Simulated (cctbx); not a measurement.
# What bonding does to the structure factors of Cu₂Ni

Cu₂Ni, trigonal, space group R32 (No. 155), a = 4.390 Å and c = 12.566 Å. Static structure factors of the conventional cell, from a density by PBE in GPAW (a 450 eV cutoff and 6 × 6 × 6 k-points), are set against those of free spherical atoms at the same places. The cell and the atoms were relaxed with PBE first. The run is spin-polarised and started ferromagnetic.

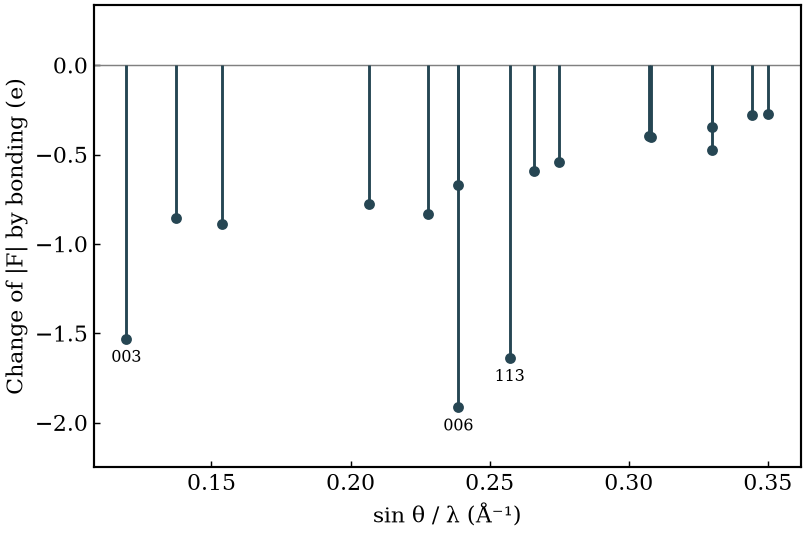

Among the reflections shown the largest change is on 006: |F| goes from 387.38 to 385.47 e, a change of −0.5 %.

| reflection | d (Å) | free atoms (e) | crystal (e) | change (e) |
| --- | --- | --- | --- | --- |
| 003 | 4.189 | 7.56 | 6.03 | −1.530 |
| 101 | 3.639 | 2.66 | 1.80 | −0.857 |
| 1 0 −2 | 3.253 | 4.98 | 4.09 | −0.890 |
| 104 | 2.422 | 5.83 | 5.05 | −0.777 |
| 110 | 2.195 | 197.39 | 196.56 | −0.833 |
| 1 0 −5 | 2.096 | 1.90 | 1.23 | −0.671 |
| 006 | 2.094 | 387.38 | 385.47 | −1.914 |
| 113 | 1.944 | 325.10 | 323.46 | −1.637 |

Whether Cu₂Ni takes this structure at room conditions isn't tested here.

Values given without a source come from calculations.

Wall times in the study that this comes from, which may hold more runs than are used here (Cu2Ni), on shared hosts:

| program | run | level | atoms | k-mesh | cutoff | hardware | wall time |
| --- | --- | --- | --- | --- | --- | --- | --- |
| GPAW | SCF and density | PBE, spin-polarised | 6 | 6×6×6 | 450 eV | 4 MPI ranks of Arm Neoverse V2 | 56 s |
| cctbx | structure factors | – | – | – | – | 1 thread of Arm Neoverse V2 | 0.26 s |

Each time is that of one step. Some steps read the files of earlier runs, which need not all be listed here.
